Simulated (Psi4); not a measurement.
# C2H4ClI (1-chloro-2-iodoethane) at HF/STO-3G

Aim: the energy change on altering one bond length of C2H4ClI (1-chloro-2-iodoethane) at HF/STO-3G, from 2 runs. 

The results are computed with Psi4 1.11.

4 further runs of the same task are left out: 4 set aside as unsound or not needed. Runs told in other sessions of the task aren't counted.

## 1. The system as given

The species is C2H4ClI (8 atoms), meant as a singlet with charge 0. SMILES: `ClCCI`. Geometry: relaxed at PBE0-D4/def2-TZVP. This is one conformer, not always the lowest.

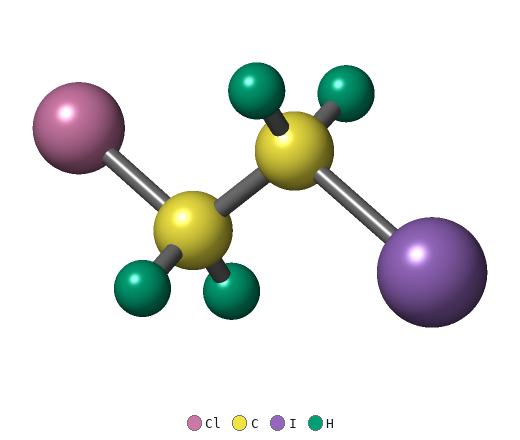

The structure, seen from a chosen angle (chlorine pink, carbon yellow, iodine purple, hydrogen teal).

## 2. The energy at HF/STO-3G

Contents of c2h4cli.dat:

```
memory 2.2 GB

molecule {
  0 1
  Cl
  C 1 1.788415
  C 2 1.502057 1 109.14554
  I 3 2.143023 2 109.50204 1 -179.99997
  H 2 1.088355 3 111.88921 4 61.56219
  H 2 1.088354 5 109.36027 3 124.54399
  H 3 1.086968 2 112.19087 6 -179.2952
  H 3 1.086968 7 110.08185 2 125.69256
  symmetry c1
  no_reorient
  no_com
}

set basis STO-3G
set reference rhf
set puream true
set e_convergence 1e-09
set d_convergence 1e-08
set scf_type pk

E, wfn = energy("hf", return_wfn=True)
oeprop(wfn, "QUADRUPOLE", "DIPOLE", "MAYER_INDICES", title="HF")
```

Run with:

```sh
$ psi4 -n 1 c2h4cli.dat c2h4cli.out
```

c2h4cli.out:

```text
[...]
  Running in c1 symmetry.
[...]
  Nuclear repulsion =  371.626638423554425
[...]
  Multiplicity = 1
[...]
  Nalpha       = 43
  Nbeta        = 43
[...]
    Number of basis functions: 50
[...]
   @RHF iter   1: -7382.30589639576829   -2.94426e+00   6.97639e-03 DIIS/ADIIS
[...]
   @RHF iter   9: -7382.41527096773825   -1.00044e-11   7.95171e-09 DIIS
[...]
    Orbital Energies [Eh]
    ---------------------
    Doubly Occupied:
       1A   -1164.432795     2A   -177.172928     3A   -168.455356
       4A   -168.454531     5A   -168.454524     6A   -103.688845
       7A    -35.619400     8A    -32.557183     9A    -32.553083
      10A    -32.553041    11A    -23.373576    12A    -23.372467
      13A    -23.372436    14A    -23.368853    15A    -23.368853
      16A    -11.147107    17A    -11.107255    18A    -10.373452
      19A     -7.817552    20A     -7.812006    21A     -7.811935
      22A     -6.562839    23A     -5.173806    24A     -5.158143
      25A     -5.157939    26A     -1.979511    27A     -1.973958
      28A     -1.973793    29A     -1.959859    30A     -1.959858
      31A     -1.105731    32A     -0.972341    33A     -0.830947
      34A     -0.678517    35A     -0.659517    36A     -0.569981
[...]
  @RHF Final Energy: -7382.41527096773825
   => Energetics <=
    Nuclear Repulsion Energy =            371.6266384235544251
    One-Electron Energy =              -10915.3333724996009551
    Two-Electron Energy =                3161.2914631083076529
    Total Energy =                      -7382.4152709677382518
[...]
 Multipole Moments:
 ------------------------------------------------------------------------------------
     Multipole            Electronic (a.u.)      Nuclear  (a.u.)        Total (a.u.)
 ------------------------------------------------------------------------------------
 L = 1.  Multiply by 2.5417464519 to convert [e a0] to [Debye]
 Dipole X            :         -0.0000130            0.0000137            0.0000007
 Dipole Y            :         -7.7063229            7.6653359           -0.0409870
 Dipole Z            :         24.8825302          -24.6299978            0.2525324
 Magnitude           :                                                    0.2558369
 L = 2.  Multiply by 1.3450342976 to convert [e a0^2] to [Debye ang]
 Quadrupole XX       :        -48.4567997           11.3001789          -37.1566208
 Quadrupole XY       :         -0.0001078            0.0001057           -0.0000021
[...]
```

Run time: 2.4 s. Hardware: 1 thread of Intel Xeon Platinum 8223CL at 3.00GHz (Skylake/Cascade Lake), shared host; peak memory 0.19 GiB.

## 3. The distorted shape: energy and gradient at HF/STO-3G

Contents of input.dat:

```
memory 2200 MB

molecule {
  0 1
  Cl
  C 1 r2
  C 2 r3 1 a3
  I 3 r4 2 a4 1 d4
  H 2 r5 3 a5 4 d5
  H 2 r6 5 a6 3 d6
  H 3 r7 2 a7 6 d7
  H 3 r8 7 a8 2 d8

  r2 = 1.788415
  r3 = 1.502057
  a3 = 109.14554
  r4 = 2.143023
  a4 = 109.50204
  d4 = -179.99997
  r5 = 1.088355
  a5 = 111.88921
  d5 = 61.56219
  r6 = 1.088354
  a6 = 109.36027
  d6 = 124.54399
  r7 = 1.25
  a7 = 112.19085
  d7 = -179.2952
  r8 = 1.086968
  a8 = 110.08186
  d8 = 125.69255
  symmetry c1
  no_reorient
  no_com
}

set basis STO-3G
set puream true
set e_convergence 1e-09
set d_convergence 1e-08
set scf_type pk

result = gradient('hf')
print_variables()
```

Run with:

```sh
$ psi4 -n 1 input.dat output.dat
```

output.dat:

```text
[...]
  Running in c1 symmetry.
[...]
  Nuclear repulsion =  370.653261973512883
[...]
  Multiplicity = 1
[...]
  Nalpha       = 43
  Nbeta        = 43
[...]
    Number of basis functions: 50
[...]
   @RHF iter   1: -7382.28418817217243   -3.02801e+00   7.12416e-03 ADIIS/DIIS
[...]
   @RHF iter   9: -7382.39729237732990   -6.36646e-12   8.06591e-09 DIIS
[...]
    Orbital Energies [Eh]
    ---------------------
    Doubly Occupied:
       1A   -1164.431805     2A   -177.171954     3A   -168.454377
       4A   -168.453558     5A   -168.453551     6A   -103.688938
       7A    -35.618451     8A    -32.556221     9A    -32.552140
      10A    -32.552101    11A    -23.372610    12A    -23.371507
      13A    -23.371478    14A    -23.367915    15A    -23.367914
      16A    -11.147033    17A    -11.109967    18A    -10.373514
      19A     -7.817617    20A     -7.812065    21A     -7.811999
      22A     -6.561951    23A     -5.172880    24A     -5.157273
      25A     -5.157083    26A     -1.978577    27A     -1.973036
      28A     -1.972880    29A     -1.959011    30A     -1.959010
      31A     -1.103222    32A     -0.964208    33A     -0.822445
      34A     -0.675586    35A     -0.648026    36A     -0.563572
[...]
  @RHF Final Energy: -7382.39729237732990
   => Energetics <=
    Nuclear Repulsion Energy =            370.6532619735128833
    One-Electron Energy =              -10913.5273803448653780
    Two-Electron Energy =                3160.4768259940224198
    Total Energy =                      -7382.3972923773289949
[...]
 Multipole Moments:
 ------------------------------------------------------------------------------------
     Multipole            Electronic (a.u.)      Nuclear  (a.u.)        Total (a.u.)
 ------------------------------------------------------------------------------------
 L = 1.  Multiply by 2.5417464519 to convert [e a0] to [Debye]
 Dipole X            :         -0.1353561            0.1372695            0.0019134
 Dipole Y            :         -7.6190610            7.5819135           -0.0371475
 Dipole Z            :         24.9187122          -24.6774249            0.2412873
 Magnitude           :                                                    0.2441376
[...]
  -Total Gradient:
     Atom            X                  Y                   Z
    ------   -----------------  -----------------  -----------------
       1        0.000169432316    -0.003166767032     0.022621404258
       2       -0.002386771677    -0.019262883921     0.002008316948
       3       -0.081694430943     0.074381467924    -0.007408769201
       4        0.000003765784     0.001060706863     0.001083067231
       5       -0.000494343268    -0.001212381890    -0.001748289057
       6        0.001087867259    -0.000780453888    -0.001932979186
       7        0.085755096119    -0.051754031266    -0.021980796071
       8       -0.002440615588     0.000734343175     0.007358045009
[...]
```

It took 4.2 s on 1 thread of Intel Xeon Platinum 8223CL at 3.00GHz (Skylake/Cascade Lake), shared host; peak memory 0.19 GiB.

## 4. Summary of results

At HF/STO-3G:

| quantity | value |
| --- | --- |
| first shape: total energy | -7382.41527 Eh |
| first shape: dipole moment | 0.65 D |
| first shape: HOMO energy | -7.82 eV |
| first shape: LUMO energy | 7.17 eV |
| first shape: HOMO–LUMO gap | 14.99 eV |
| distorted shape: total energy | -7382.39729 Eh |
| distorted shape: dipole moment | 0.62 D |
| distorted shape: HOMO energy | -7.77 eV |
| distorted shape: LUMO energy | 7.22 eV |
| distorted shape: HOMO–LUMO gap | 14.99 eV |
| distorted shape: largest force on an atom | 5.694 eV/Å |
| energy change with the C3–H7 bond stretched from 1.087 to 1.250 Å | 0.489 eV |

What this shows: With the C3–H7 bond stretched from 1.087 to 1.250 Å the energy rises by 0.49 eV (11.3 kcal/mol). The first shape isn't relaxed at this level, so the change isn't measured from a minimum. The minimal basis adds a large error of its own. Relativity is left out (first shape) although the molecule holds a heavy atom. Relativity is left out (distorted shape) although the molecule holds a heavy atom.
